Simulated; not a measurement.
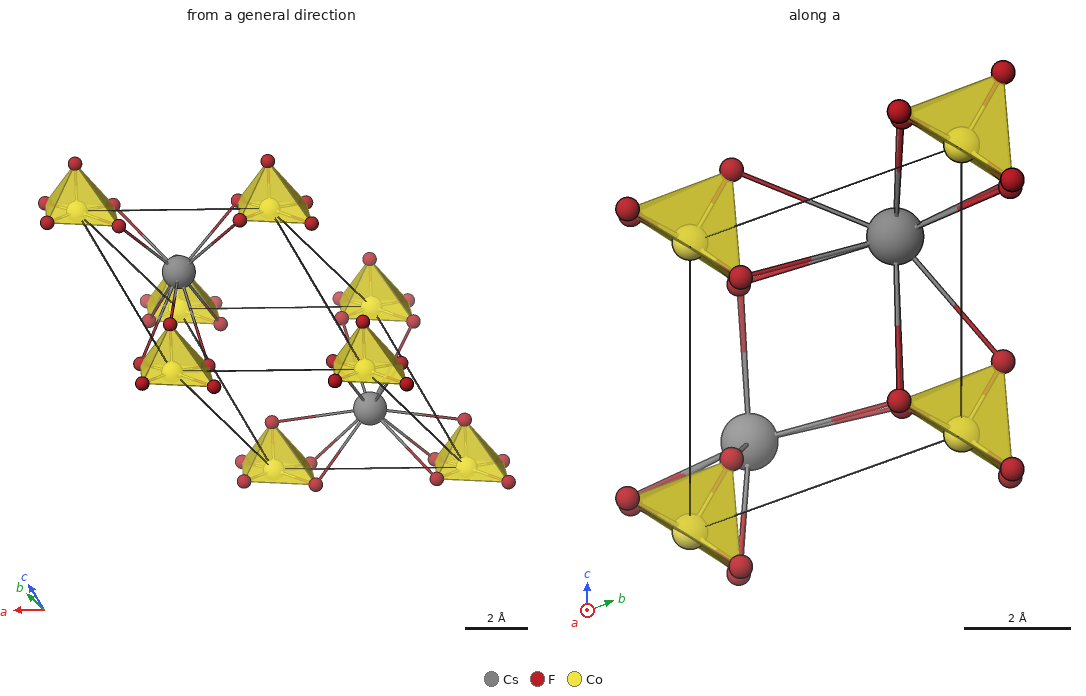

A polyhedral rendering, viewed from a general direction and along the a axis. Atoms at the boundary of the cell (the run's own, in a reduced setting) (the box) are drawn once for each face, edge or corner they touch. Some atoms of the next cells are drawn as well.

Cell parameters: a = 6.30 Å, b = 6.30 Å, c = 6.33 Å, α = 60.19°, β = 60.57°, γ = 60.71°.

The composition is Cs$_{2}$CoF$_{5}$.

> What lies around Co?

Each Co has five F in a distorted square pyramidal arrangement at about 1.5 to 1.9 Å.

> Describe the coordination of Cs.

Each Cs has ten F at about 3.0 to 3.4 Å.

> Describe the connectivity.

With all bonds counted the structure is a three-dimensional framework. Leaving out the bonds to Cs, what remains is separate CoF5 groups.

> What are the polyhedra, and do they share corners, edges or faces?

The polyhedra are CoF5 square pyramids; they share no atoms with one another.

Note that this is a known structure type with a point defect put in, with the atoms shaken, and that it hasn't been relaxed. It went into a calculation with the program.

At this level of theory the cell isn't at rest (compressed, at 15 GPa and forces up to 15.8 eV/Å), so its distances can differ from those at equilibrium, the more so the softer the solid.

Time and hardware: the run behind this (8 atoms in its input) took 84 s on 2 threads (processor not recorded). The program was a development build.
